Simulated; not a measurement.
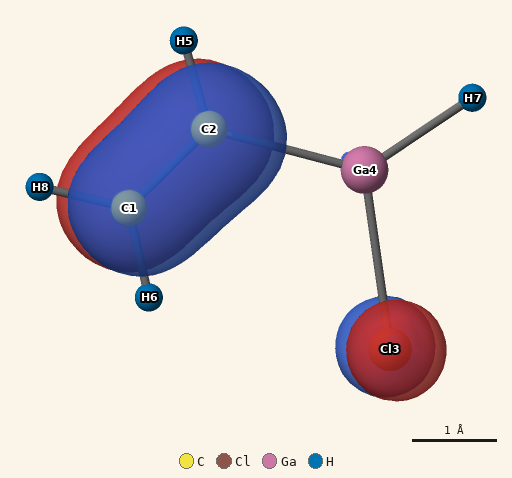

The picture shows: C2H4ClGa (SMILES C=[CH][GaH][Cl]). The HOMO−1 at ±0.15 Å⁻³ᐟ² (red and blue are the two phases), seen across its widest extent.

Geometry: r2SCAN-D4/def2-SVP.

Computed with isolated molecule in a Gaussian basis; Kohn-Sham density functional theory, functional PBE0.

```xyz
8

C    -0.4497   -0.7554   -1.6098
C    -0.9967   -0.6392   -0.3874
Cl    2.1068    0.4373    0.5871
Ga    0.0550   -0.0175    1.1161
H    -2.0552   -0.9048   -0.2593
H     0.6027   -0.5034   -1.7924
H    -0.3101    0.2077    2.6078
H    -1.0249   -1.1050   -2.4775
```

Where does this orbital lie, and at what energy?

Answer. It lies mainly on C2 (about 40 %), C1 (about 35 %) and Cl3 (about 10 %); it changes sign across the molecular plane (π type); π-bonding across C1–C2. Its energy is −8.33 eV.

Timing: the run behind this (8 atoms in its input) took 7.8 s (wall time) on 2 threads of Arm Neoverse V1. The host was shared, and the program was a development build.
